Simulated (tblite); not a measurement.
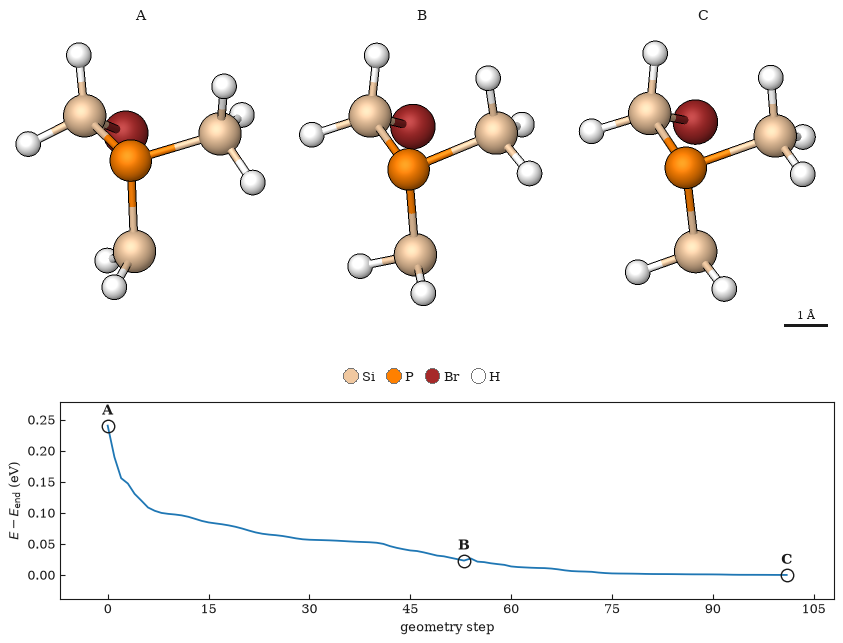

Frames of a relaxation of Si₃PH₇Br (multiplicity 2), marked on the history of the run. The picture is a ball-and-stick view, seen at a tilt.

Theory: GFN2-xTB geometry optimisation, gas phase (tblite). 

Describe the path.

Answer. The largest move after the best rigid fit is that of an H atom, 1.21 Å. By element the largest moves are H 1.21 Å, Br 0.35 Å, Si 0.32 Å, P 0.24 Å. Some distances before and after: Br–Si 2.284 → 2.214 Å, P–Si 2.189 → 2.230 Å, H–Si 1.442 → 1.468 Å, H–Si 1.482 → 1.458 Å. Bond angles that change, for instance: Si–P–Si 112.6° → 102.4°, Br–Si–H 111.4° → 104.5°, P–Si–H 112.8° → 106.3°. Among other motions, groups turn about P–Si by about 55°, P–Si by about 30°. The energy falls by 0.240 eV in 101 geometry steps. From step 0 to 53: an H atom moves most (0.77 Å), energy −0.217 eV. From step 53 to 101: an H atom moves most (0.52 Å), energy −0.023 eV.

The GFN2-xTB geometry optimisation behind this (12 atoms in its input) took 0.71 s (wall time) on one thread of Arm Neoverse V2, with a peak memory of 0.18 GiB. The host was shared with other jobs.
